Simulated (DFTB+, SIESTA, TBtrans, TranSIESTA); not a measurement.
## Transport through ethenedithiolate between two C chains (relaxed at zero bias, lead layers held)

Which level of theory is enough for the transmission of ethenedithiolate between two C chains (relaxed at zero bias, lead layers held)? The current runs along the third cell vector; the first and last atoms are layers of the leads.

Program: SIESTA 5.4.2, TranSIESTA 5.4.2, TBtrans 5.4.2, DFTB+ 25.1 with libNEGF and DFTB+ 25.1. Level of theory: PBE, numerical atomic orbitals (DZP), PseudoDojo norm-conserving files converted to PSML; other levels are named step by step, in the first sound run; inputs show where later runs differ. Results are calculated unless marked as measured.

### Step 1. Set-up

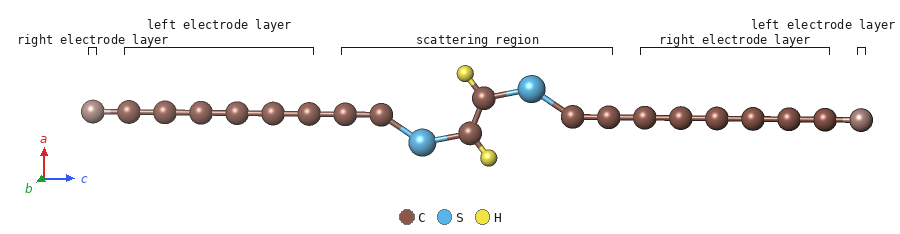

Start, viewed from the side, with the c axis across the page; carbon brown, sulfur blue, hydrogen yellow. Some periodic images of atoms are drawn too.

The cell holds 22 atoms: 18 C, 2 S and 2 H. Cell: a = 9.471 Å, b = 9.000 Å, c = 25.997 Å, α = 90.0°, β = 90.0°, γ = 90.0°. Regions: left electrode layer, 6 atoms (6 C); scattering region, 10 atoms (6 C, 2 S and 2 H); right electrode layer, 6 atoms (6 C). Vacuum lies along a and b. The structure's axis is c.

### Step 2. Relaxing the channel

Contact distances set the coupling to the leads, so they are relaxed before any transport step; the lead layers are held so that they stay copies of the electrode cell.

Contents of RELAX.fdf:

```
SystemLabel RELAX
NumberOfAtoms 22
NumberOfSpecies 3
%block ChemicalSpeciesLabel
  1 6 C
  2 16 S
  3 1 H
%endblock ChemicalSpeciesLabel
LatticeConstant 1.0 Ang
%block LatticeVectors
  9.470796 0.000000 0.000000
  0.000000 9.000000 0.000000
  0.000000 0.000000 25.997007
%endblock LatticeVectors
AtomicCoordinatesFormat Ang
%block AtomicCoordinatesAndAtomicSpecies
  4.735398 4.500000 0.640000 1
  4.735398 4.500000 1.920000 1
  4.735398 4.500000 3.200000 1
  4.735398 4.500000 4.480000 1
  4.735398 4.500000 5.760000 1
  4.735398 4.500000 7.040000 1
  4.735398 4.500000 8.320000 1
  4.735398 4.500000 9.600000 1
  3.768763 4.500003 11.058807 2
  6.220796 4.500003 12.580781 3
  4.111603 4.500003 12.755420 1
  5.359194 4.500002 13.241587 1
  3.250001 4.500003 13.416226 3
  5.702034 4.500003 14.938201 2
  4.735398 4.500000 16.397007 1
  4.735398 4.500000 17.677007 1
  4.735398 4.500000 18.957007 1
  4.735398 4.500000 20.237007 1
  4.735398 4.500000 21.517007 1
  4.735398 4.500000 22.797007 1
  4.735398 4.500000 24.077007 1
  4.735398 4.500000 25.357007 1
%endblock AtomicCoordinatesAndAtomicSpecies
XC.Functional GGA
XC.Authors PBE
PAO.BasisSize DZP
PAO.EnergyShift 0.01 Ry
PAO.SplitNorm 0.15
Mesh.Cutoff 250 Ry
ElectronicTemperature 800 K
Spin non-polarized
MaxSCFIterations 100
SCF.MustConverge false
SCF.DM.Tolerance 0.0002
SCF.H.Tolerance 0.002 eV
SCF.Mixer.Method Pulay
SCF.Mixer.Weight 0.1
SCF.Mixer.History 10
WriteMullikenPop 1
%block kgrid.MonkhorstPack
  1 0 0 0.0
  0 1 0 0.0
  0 0 4 0.0
%endblock kgrid.MonkhorstPack
MD.TypeOfRun Broyden
MD.Steps 40
MD.MaxForceTol 0.05 eV/Ang
MD.MaxDispl 0.15 Ang
Geometry.Must.Converge false
WriteForces true
WriteMDXmol true
%block Geometry.Constraints
  atom [1 -- 6]
  atom [17 -- 22]
%endblock Geometry.Constraints
```

Started as:

```sh
$ OMP_NUM_THREADS=1 mpirun -n 2 siesta RELAX.fdf > relax.out
```

What it wrote:

```text
[set-up: chosen lines alone; mixer, timer, moment and ruler lines and repeats of a warning are left out throughout]
                           *  WELCOME TO SIESTA  *
reinit: Reading from file RELAX.fdf
reinit: System Label: RELAX
%block PAO.Basis                 # Define Basis set
# WARNING: This information might be incomplete!
C                     2                    # Species label, number of l-shells
 n=2   0   2                         # n, l, Nzeta
   4.484      3.048
   1.000      1.000
 n=2   1   2 P   1                   # n, l, Nzeta, Polarization, NzetaPol
   5.436      3.692
   1.000      1.000
S                     2                    # Species label, number of l-shells
 n=3   0   2                         # n, l, Nzeta
   4.449      3.085
   1.000      1.000
 n=3   1   2 P   1                   # n, l, Nzeta, Polarization, NzetaPol
   5.501      3.851
   1.000      1.000
H                     1                    # Species label, number of l-shells
 n=1   0   2 P   1                   # n, l, Nzeta, Polarization, NzetaPol
   5.233      3.529
   1.000      1.000
%endblock PAO.Basis
siesta: System type = chain
initatomlists: Number of atoms, orbitals, and projectors:     22   270   190
redata: Spin configuration                          = none
redata: Mesh Cutoff                                 =   250.0000 Ry
redata: Max. number of SCF Iter                     =      100
Total number of electrons:    86.000000
siesta: k-grid: Number of k-points = 3
  [ 1 -- 6 ]
  [ 17 -- 22 ]
                        Begin Broyden opt. move =      0
Attempting to read DM from file... Failed...
InitMesh: MESH = 96 x 90 x 250 = 2160000
InitMesh: Mesh cutoff (required, used) =   250.000   255.585 Ry
[...]
iscf     Eharris(eV)        E_KS(eV)     FreeEng(eV)     dDmax    Ef(eV) dHmax(eV)
   scf:    1    -3512.459989    -3532.001521    -3532.094244  1.933082 -5.595643 14.177034
   scf:    2    -3551.290604    -3548.815935    -3548.843910  0.346563 -5.398345  5.806187
   scf:    3    -3551.349385    -3550.266788    -3550.292196  0.022535 -5.242877  3.639078
   scf:    4    -3552.241137    -3551.473226    -3551.494152  0.050081 -4.878445  1.943438
   scf:    5    -3551.830145    -3551.756938    -3551.780525  0.053592 -4.475341  1.167516
   scf:    6    -3551.842423    -3551.831718    -3551.860743  0.021541 -4.412190  0.422012
   scf:    7    -3551.855246    -3551.849349    -3551.879362  0.006068 -4.372922  0.073494
   scf:    8    -3551.849876    -3551.850184    -3551.880611  0.002537 -4.375062  0.073228
   scf:    9    -3551.849864    -3551.850470    -3551.881020  0.001490 -4.368864  0.060360
   scf:   10    -3551.850400    -3551.850558    -3551.881475  0.002480 -4.375174  0.006789
   scf:   11    -3551.850384    -3551.850473    -3551.881501  0.000769 -4.377205  0.003716
   scf:   12    -3551.850402    -3551.850438    -3551.881505  0.000102 -4.377181  0.004320
[... 110 or more further cycles, with the geometry moves between them ...]
   scf:    1    -3553.488174    -3553.449788    -3553.483891  0.004484 -4.458932  0.096905
   scf:    2    -3553.306603    -3553.403310    -3553.440061  0.007086 -4.462444  0.813358
   scf:    3    -3553.456960    -3553.450238    -3553.484674  0.006266 -4.459514  0.010274
   scf:    4    -3553.450064    -3553.450161    -3553.484720  0.000223 -4.459822  0.003397
   scf:    5    -3553.450072    -3553.450118    -3553.484726  0.000091 -4.459911  0.001863
SCF Convergence by DM+H criterion
max |DM_out - DM_in|         :     0.0000913133
max |H_out - H_in|      (eV) :     0.0018630882
SCF cycle converged after 5 iterations
[...]
siesta: E_KS(eV) =            -3553.4501
[...]
Max    0.080573    constrained
[...]
Begin Broyden opt. move =     17
[...]
InitMesh: MESH = 96 x 90 x 250 = 2160000
InitMesh: Mesh cutoff (required, used) =   250.000   255.585 Ry
[...]
iscf     Eharris(eV)        E_KS(eV)     FreeEng(eV)     dDmax    Ef(eV) dHmax(eV)
   scf:    1    -3553.528639    -3553.456903    -3553.487970  0.009138 -4.456663  0.186532
   scf:    2    -3552.927497    -3553.286533    -3553.323131  0.014514 -4.463557  1.569245
   scf:    3    -3553.480442    -3553.459129    -3553.490864  0.012895 -4.457844  0.025275
   scf:    4    -3553.458838    -3553.459029    -3553.491058  0.000537 -4.458464  0.006790
   scf:    5    -3553.458942    -3553.458987    -3553.491074  0.000122 -4.458500  0.004271
   scf:    6    -3553.458912    -3553.458951    -3553.491084  0.000133 -4.458417  0.003075
   scf:    7    -3553.458971    -3553.458961    -3553.491085  0.000048 -4.458336  0.000694
SCF Convergence by DM+H criterion
max |DM_out - DM_in|         :     0.0000479769
max |H_out - H_in|      (eV) :     0.0006944750
SCF cycle converged after 7 iterations
[...]
siesta: E_KS(eV) =            -3553.4590
[...]
Max    0.048569    constrained
[...]
outcoor: Relaxed atomic coordinates (Ang):
[...]
siesta: Final energy (eV):
siesta:  Band Struct. =   -1088.240449
siesta:       Kinetic =    2199.869676
siesta:       Hartree =    4508.563609
siesta:         Edftu =       0.000000
siesta:       Eso     =       0.000000
siesta:    Ext. field =       0.000000
siesta:         Exch. =   -1114.921902
siesta:         Corr. =    -102.254967
siesta:     Bulk bias =       0.000000
siesta:   Exch.-corr. =   -1217.176869
siesta:  Ion-electron =  -11000.629215
siesta:       Ion-ion =    1955.913839
siesta:       Ekinion =       0.000000
siesta: D3 dispersion =       0.000000
siesta:         Total =   -3553.458961
siesta:         Fermi =      -4.458336
siesta: Atomic forces (eV/Ang):
siesta:      1   -0.000654    0.000000    2.023855
siesta:      2    0.000075    0.000000   -2.104481
siesta:      3   -0.003232    0.000000    2.281408
siesta:      4    0.033984   -0.000000   -2.608652
siesta:      5    0.024620    0.000000    3.158848
siesta:      6   -0.024345    0.000000    1.327521
siesta:      7   -0.016540   -0.000000   -0.024914
siesta:      8   -0.048569   -0.000000    0.013816
siesta:      9   -0.027358   -0.000000    0.011862
siesta:     10    0.023659    0.000001    0.010302
siesta:     11   -0.009183    0.000001    0.005076
siesta:     12    0.007640   -0.000002   -0.004206
siesta:     13   -0.022018   -0.000000   -0.011413
siesta:     14    0.028237    0.000000   -0.012631
siesta:     15    0.046473    0.000000   -0.000706
siesta:     16    0.017980   -0.000000    0.009121
siesta:     17    0.024077    0.000000   -1.325538
siesta:     18   -0.024661    0.000000   -3.156500
siesta:     19   -0.033978   -0.000000    2.607269
siesta:     20    0.003234    0.000000   -2.280538
siesta:     21   -0.000075    0.000000    2.104130
siesta:     22    0.000654    0.000000   -2.023614
siesta: ----------------------------------------
siesta:    Tot    0.000015   -0.000000    0.000014
[...]
WARNING: BASIS_ENTHALPY and BASIS_HARRIS_ENTHALPY files are deprecated. They will be removed in future releases.
[...]
Mulliken Atomic Populations:
Atom #   charge [q] valence [e]  Species
     1    -0.002855    4.002855  C
     2    -0.004396    4.004396  C
     3    -0.006575    4.006575  C
     4    -0.010889    4.010889  C
     5    -0.022840    4.022840  C
     6    -0.023953    4.023953  C
     7    -0.011497    4.011497  C
     8    -0.071324    4.071324  C
     9     0.163826    5.836174  S
    10    -0.196545    1.196545  H
    11     0.187050    3.812950  C
    12     0.187044    3.812956  C
    13    -0.196528    1.196528  H
    14     0.163860    5.836140  S
    15    -0.071371    4.071371  C
    16    -0.011484    4.011484  C
    17    -0.023957    4.023957  C
    18    -0.022844    4.022844  C
    19    -0.010893    4.010893  C
    20    -0.006574    4.006574  C
    21    -0.004400    4.004400  C
    22    -0.002854    4.002854  C
--------------------
 Total    -0.000000
[...]
Job completed
Job completed
```

It took 2.5 min on 2 MPI ranks of Intel Xeon 6975P-C (Granite Rapids), shared host; peak memory 0.7 GiB.

The steps of the relaxation:

```
step  energy less that of the first step (eV)
   1                                   0.0000
   2                                  -0.9272
   3                                  -1.0703
   4                                  -1.3199
   5                                  -1.3848
   6                                  -1.4436
   7                                  -1.4872
   8                                  -1.5575
   9                                  -1.5703
  10                                  -1.5726
  11                                  -1.5791
  12                                  -1.5818
  13                                  -1.5840
  14                                  -1.5863
  15                                  -1.5881
  16                                  -1.5936
  17                                  -1.5997
```

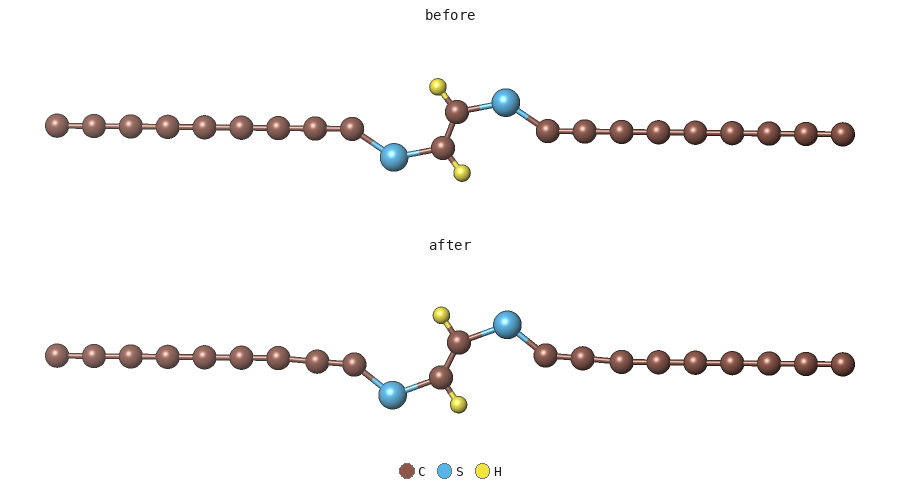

The structure before and after the relaxation, drawn at the same scale.

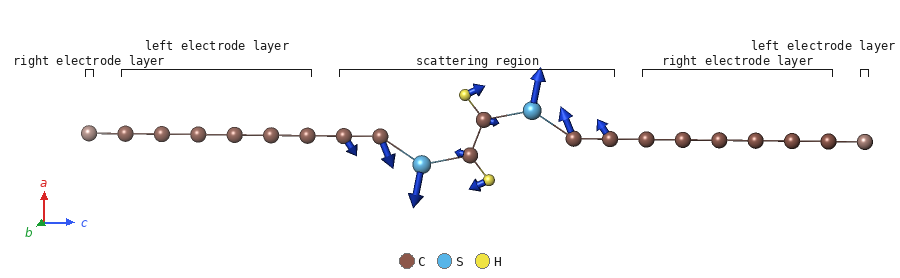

Displacements in the relaxation, exaggerated; the longest in the cell stands for 0.27 Å. Some periodic images of atoms are drawn too.

The atoms that moved most (Å):

```
atom      dx     dy      dz  length
 S14   0.269  0.000   0.053   0.274
  S9  -0.269  0.000  -0.053   0.274
 C15   0.194  0.000  -0.078   0.209
  C8  -0.194  0.000   0.078   0.209
 H10   0.055  0.000   0.118   0.131
 H13  -0.055  0.000  -0.118   0.131
  C7  -0.108  0.000   0.071   0.129
 C16   0.108  0.000  -0.071   0.129
```

Final coordinates:

```xyz
22
Lattice="9.4708 0.0000 0.0000 0.0000 9.0000 0.0000 0.0000 0.0000 25.9970" Properties=species:S:1:pos:R:3
C     4.7354    4.5000    0.6400
C     4.7354    4.5000    1.9200
C     4.7354    4.5000    3.2000
C     4.7354    4.5000    4.4800
C     4.7354    4.5000    5.7600
C     4.7354    4.5000    7.0400
C     4.6277    4.5000    8.3908
C     4.5418    4.5000    9.6781
S     3.5002    4.5000   11.0056
H     6.2757    4.5000   12.6992
C     4.1259    4.5000   12.6869
C     5.3449    4.5000   13.3101
H     3.1950    4.5000   13.2979
S     5.9706    4.5000   14.9914
C     4.9290    4.5000   16.3188
C     4.8431    4.5000   17.6063
C     4.7354    4.5000   18.9570
C     4.7354    4.5000   20.2370
C     4.7354    4.5000   21.5170
C     4.7354    4.5000   22.7970
C     4.7354    4.5000   24.0770
C     4.7354    4.5000   25.3570
```

This step gave:

| Property | Result |
| --- | --- |
| free energy | -3553.4911 eV |
| Fermi energy | -4.458 eV |
| orbitals | 270 |
| largest force component on a free atom | 0.04857 eV/Å |
| geometry steps | 18 |

The path lists 17 of the run's 18 geometries; the energy of the last one is missing from the table. From the first geometry to the last the energy changes by -1.61 eV.

### Step 3. The electrode

This step: PBE, numerical atomic orbitals (DZP), PseudoDojo norm-conserving files converted to PSML; periodic bulk run (SIESTA 5.4.2).

System of this step: principal layer of the lead. The cell holds 6 atoms: 6 C. Cell: a = 9.471 Å, b = 9.000 Å, c = 7.680 Å, α = 90.0°, β = 90.0°, γ = 90.0°. Vacuum lies along a and b. The structure's axis is c.

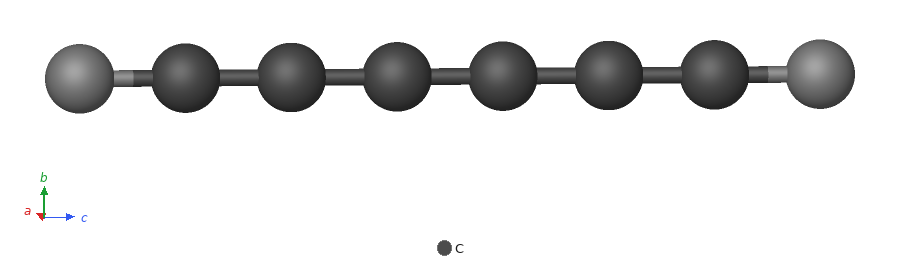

The cell of this step (carbon dark grey). Some periodic images of atoms are drawn too.

First the electrode alone: a periodic run of one principal layer, saved for the self-energies. Its Fermi level is the reference for all that follows.

Contents of ELEC.fdf:

```
SystemLabel ELEC
NumberOfAtoms 6
NumberOfSpecies 3
%block ChemicalSpeciesLabel
  1 6 C
  2 16 S
  3 1 H
%endblock ChemicalSpeciesLabel
LatticeConstant 1.0 Ang
%block LatticeVectors
  9.470796 0.000000 0.000000
  0.000000 9.000000 0.000000
  0.000000 0.000000 7.680000
%endblock LatticeVectors
AtomicCoordinatesFormat Ang
%block AtomicCoordinatesAndAtomicSpecies
  4.735398 4.500000 0.640000 1
  4.735398 4.500000 1.920000 1
  4.735398 4.500000 3.200000 1
  4.735398 4.500000 4.480000 1
  4.735398 4.500000 5.760000 1
  4.735398 4.500000 7.040000 1
%endblock AtomicCoordinatesAndAtomicSpecies
XC.Functional GGA
XC.Authors PBE
PAO.BasisSize DZP
PAO.EnergyShift 0.01 Ry
PAO.SplitNorm 0.15
Mesh.Cutoff 250 Ry
ElectronicTemperature 300 K
Spin non-polarized
MaxSCFIterations 200
SCF.MustConverge true
SCF.DM.Tolerance 0.0001
SCF.H.Tolerance 0.001 eV
SCF.Mixer.Method Pulay
SCF.Mixer.Weight 0.1
SCF.Mixer.History 10
WriteMullikenPop 1
%block kgrid.MonkhorstPack
  1 0 0 0.0
  0 1 0 0.0
  0 0 40 0.0
%endblock kgrid.MonkhorstPack
Diag.ParallelOverK true
TS.HS.Save true
TS.DE.Save true
```

Started as:

```sh
$ OMP_NUM_THREADS=1 mpirun -n 2 siesta ELEC.fdf > dzp.lead.out
```

What it wrote:

```text
[set-up: chosen lines alone; mixer, timer, moment and ruler lines and repeats of a warning are left out throughout]
                           *  WELCOME TO SIESTA  *
reinit: Reading from file ELEC.fdf
reinit: System Label: ELEC
%block PAO.Basis                 # Define Basis set
# WARNING: This information might be incomplete!
C                     2                    # Species label, number of l-shells
 n=2   0   2                         # n, l, Nzeta
   4.484      3.048
   1.000      1.000
 n=2   1   2 P   1                   # n, l, Nzeta, Polarization, NzetaPol
   5.436      3.692
   1.000      1.000
S                     2                    # Species label, number of l-shells
 n=3   0   2                         # n, l, Nzeta
   4.449      3.085
   1.000      1.000
 n=3   1   2 P   1                   # n, l, Nzeta, Polarization, NzetaPol
   5.501      3.851
   1.000      1.000
H                     1                    # Species label, number of l-shells
 n=1   0   2 P   1                   # n, l, Nzeta, Polarization, NzetaPol
   5.233      3.529
   1.000      1.000
%endblock PAO.Basis
siesta: System type = chain
initatomlists: Number of atoms, orbitals, and projectors:      6    78    48
redata: Spin configuration                          = none
redata: Mesh Cutoff                                 =   250.0000 Ry
redata: Max. number of SCF Iter                     =      200
Total number of electrons:    24.000000
siesta: k-grid: Number of k-points = 21
Attempting to read DM from file... Failed...
InitMesh: MESH = 96 x 90 x 80 = 691200
InitMesh: Mesh cutoff (required, used) =   250.000   276.377 Ry
[...]
iscf     Eharris(eV)        E_KS(eV)     FreeEng(eV)     dDmax    Ef(eV) dHmax(eV)
   scf:    1     -981.217851     -973.692747     -973.696432  1.930707 -6.344991  3.805118
   scf:    2     -973.997870     -973.847364     -973.851049  0.010753 -6.104260  3.234109
   scf:    3     -974.534843     -974.262667     -974.266348  0.067563 -4.777299  0.081855
   scf:    4     -974.115655     -974.200310     -974.203992  0.031411 -5.427695  1.279833
   scf:    5     -974.304571     -974.263094     -974.266774  0.028405 -4.853237  0.020169
   scf:    6     -974.263106     -974.263100     -974.266781  0.000116 -4.849819  0.013779
mix: Pulay -- inversion failed, > SVD [rank/size] 2 / 5
   scf:    7     -974.263111     -974.263107     -974.266788  0.000323 -4.843502  0.000204
   scf:    8     -974.263107     -974.263107     -974.266788  0.000006 -4.843555  0.000136
SCF Convergence by DM+H criterion
max |DM_out - DM_in|         :     0.0000056178
max |H_out - H_in|      (eV) :     0.0001360988
SCF cycle converged after 8 iterations
[...]
siesta: E_KS(eV) =             -974.2631
[...]
Max    0.004652    constrained
[...]
siesta: Final energy (eV):
siesta:  Band Struct. =    -314.804238
siesta:       Kinetic =     656.708002
siesta:       Hartree =    1306.964268
siesta:         Edftu =       0.000000
siesta:       Eso     =       0.000000
siesta:    Ext. field =       0.000000
siesta:         Exch. =    -314.771264
siesta:         Corr. =     -28.551800
siesta:     Bulk bias =       0.000000
siesta:   Exch.-corr. =    -343.323064
siesta:  Ion-electron =   -3211.881553
siesta:       Ion-ion =     617.269240
siesta:       Ekinion =       0.000000
siesta: D3 dispersion =       0.000000
siesta:         Total =    -974.263107
siesta:         Fermi =      -4.843555
[...]
WARNING: BASIS_ENTHALPY and BASIS_HARRIS_ENTHALPY files are deprecated. They will be removed in future releases.
[...]
Mulliken Atomic Populations:
Atom #   charge [q] valence [e]  Species
     1     0.000029    3.999971  C
     2    -0.000057    4.000057  C
     3     0.000029    3.999971  C
     4     0.000029    3.999971  C
     5    -0.000057    4.000057  C
     6     0.000029    3.999971  C
--------------------
 Total     0.000000
[...]
Job completed
Job completed
```

Run time: 4.4 s. Hardware: 2 MPI ranks; peak memory 0.43 GiB.

This step gave:

| Quantity | Value |
| --- | --- |
| free energy | -974.2668 eV |
| Fermi energy | -4.844 eV |
| orbitals | 78 |
| largest coupling past the next principal layer | 0 eV |

SIESTA lists orbital radii in bohr. The longest on the lead's atoms, 5.44 bohr, is 2.88 Å, so two such orbitals overlap up to 5.75 Å; the nearest atoms of layers two apart are 8.96 Å apart. The projectors of the pseudopotentials let the Hamiltonian reach a little farther than the overlap.

The open system couples each principal layer to its neighbours alone. The stored Hamiltonian has no element past the next layer.

(Continued in part 2 of 6.)

[Logs are printed without paths, hosts, clocks, repeated set-up lines and the standing remarks that a program may print on its own settings, such as how far it seeks lower states.]

[Hosts, paths, dates, database ids (printed as entryN), source tags and the programs' standing remarks are cut or masked in the printed files.]

[The hand estimate by Mott's formula is printed only where it lies within 25 % of the full integral.]
